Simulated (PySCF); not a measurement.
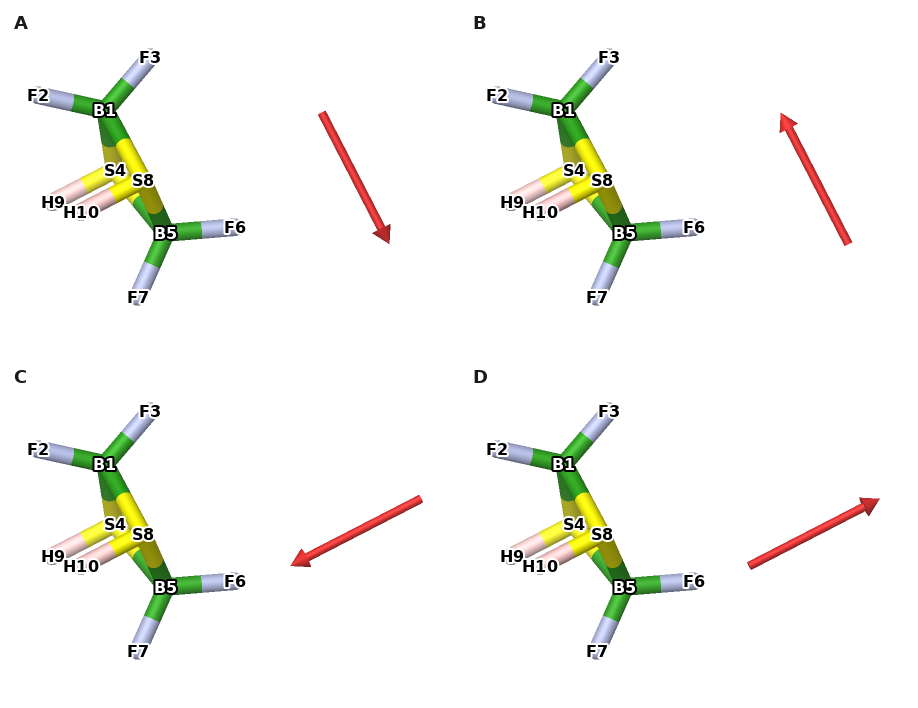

The same molecule four times, each with an arrow. Computed geometry: PBE0-D3(BJ)/def2-SVP optimisation. No frequency run is at hand to confirm it as a minimum. Properties computed with CAM-B3LYP/def2-SVPD, gas phase (PySCF 2.14.0).

### Which arrow points along the dipole moment, from the negative to the positive end?

C. The dipole moment is 2.28 D; it points from the side of F3, F6 to the side of H9, H10 (the outermost atoms at the two ends).

Cost: the TDDFT CAM-B3LYP/def2-SVPD run behind this (10 atoms in its input) took 88 s of wall time on one thread of Arm Neoverse V1, with a peak memory of 1.1 GiB. The host was shared, so the time is rough.
